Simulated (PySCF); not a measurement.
# Ho²⁺: atomic calculation

Ho²⁺, configuration 1s2 2s2 2p6 3s2 3p6 3d10 4s2 4p6 4d10 4f10 5s2 5p6 6s1, multiplicity 4. Computed at this level: unrestricted wB97M-V, x2c-TZVPPall, spin-free X2C-1e, Gaussian nucleus (PySCF).

The input:
```python
from pyscf import gto, scf, dft, mp, cc
import basis_set_exchange as bse
mol = gto.M(atom="Ho 0 0 0", charge=2, spin=3, symmetry="D2h",
            basis=gto.basis.parse(bse.get_basis("x2c-TZVPPall", elements=["Ho"], fmt="nwchem")),
            nucmod="G")
mf = dft.UKS(mol, xc="WB97M_V").sfx2c1e()
mf.irrep_nelec = {'Ag': (9, 10), 'B1g': (2, 2), 'B2g': (2, 2), 'B3g': (2, 2), 'Au': (1, 0), 'B1u': (6, 4), 'B2u': (6, 6), 'B3u': (6, 5)}
mf.kernel()
```

The script is an equivalent of what the driver set up; the driver started from orbitals of its own, so the log can be shorter than this script's would be, and it computed the properties (radii, ⟨L²⟩, response) afterwards. It held the occupations shell by shell, which the script's counts by irreducible representation don't always enforce.

Hardware: 1 CPU thread, shared host.

Output (extracts):
```
damping factor = 0
level_shift factor = 0
DIIS = <class 'pyscf.scf.diis.CDIIS'>
diis_start_cycle = 1
diis_space = 10
diis_damp = 0
SCF conv_tol = 1e-09
SCF conv_tol_grad = None
number electrons alpha = 34  beta = 31
XC functionals = WB97M_V
    N. Mardirossian and M. Head-Gordon.,  J. Chem. Phys. 144, 214110 (2016)
NLC functional = WB97M_V
cycle= 1 E= -12614.4344814375  delta_E= -0.0186  |g|= 0.246  |ddm|= 0.315
cycle= 2 E= -12614.4298897828  delta_E= 0.00459  |g|= 0.351  |ddm|= 0.27
cycle= 3 E= -12614.4395388137  delta_E= -0.00965  |g|= 0.00357  |ddm|= 0.115
cycle= 4 E= -12614.4395431164  delta_E= -4.3e-06  |g|= 0.00337  |ddm|= 0.00771
cycle= 5 E= -12614.439545574  delta_E= -2.46e-06  |g|= 0.000463  |ddm|= 0.00459
cycle= 6 E= -12614.4395469636  delta_E= -1.39e-06  |g|= 0.000497  |ddm|= 0.00283
cycle= 7 E= -12614.4395410155  delta_E= 5.95e-06  |g|= 0.000245  |ddm|= 0.0157
cycle= 8 E= -12614.4395394079  delta_E= 1.61e-06  |g|= 2.11e-05  |ddm|= 0.0131
cycle= 9 E= -12614.4395394071  delta_E= 7.53e-10  |g|= 4.35e-06  |ddm|= 0.000251
converged SCF energy = -12614.4395394071  <S^2> = 4.7532913  2S+1 = 4.4736076
```

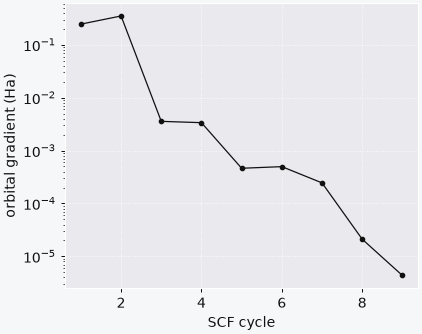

*Convergence: orbital gradient against the SCF cycle.*

The residual falls almost steadily, with no more than small rises or pauses. It goes from 0.25 to 4.3×10⁻⁶ in 9 steps.

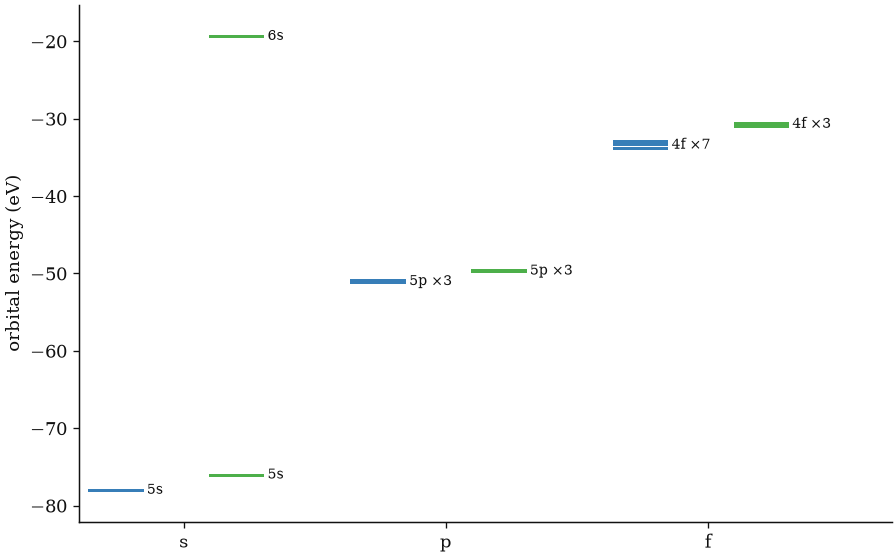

*Orbital energies of the mean field, from the top down to −78.0 eV, by angular momentum, α spin at the left of each column and β at the right; ×n counts the orbitals under one label.*

The highest filled orbital is 6s β at −19.4 eV, the lowest empty one f β at −16.7 eV.

Key numbers:

- outcome: converged
- total energy: −12614.4395 hartree
- ⟨S²⟩: 4.753
- ⟨L²⟩: 34.01
- SCF iterations: 9
- CPU time: 37 s (integrals apart)

Remarks:

This is not the ground configuration of the species. ⟨S²⟩ is 4.75 where a pure state of this multiplicity has 3.75, so the determinant is spin-contaminated. ⟨L²⟩ departs from that of the intended term, so the determinant mixes terms.
